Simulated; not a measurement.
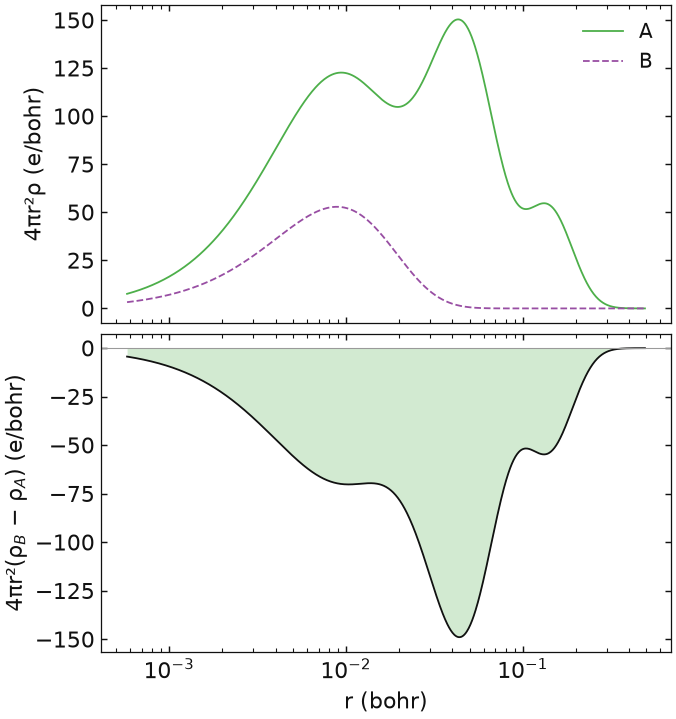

Two charge states of francium were computed: Fr⁷¹⁺ in [Ne] 3s2 3p4 (high spin); Fr⁸⁶⁺ in 1s1 (high spin). All numbers are computed, not measured: scalar-relativistic Kohn-Sham, BLYP, spin-polarised, spherical densities, finite nucleus (the in-house radial solver).

The plot shows both radial densities and the radial density of run B less that of run A; on the logarithmic r axis, areas aren't charges.

Question: Assign A and B and describe the change of the density.

Answer: A is Fr⁷¹⁺ in [Ne] 3s2 3p4 (high spin); B is Fr⁸⁶⁺ in 1s1 (high spin). B holds hardly more charge than A anywhere and 15 electrons fewer where it is negative (most at r = 0.044 bohr), a net change of −15. The energy of B less that of A is 374.9 keV.

Run times: of two timed runs behind this, the shorter needed 0.04 s of wall time and the longer 0.11 s, on one thread (processor not recorded).
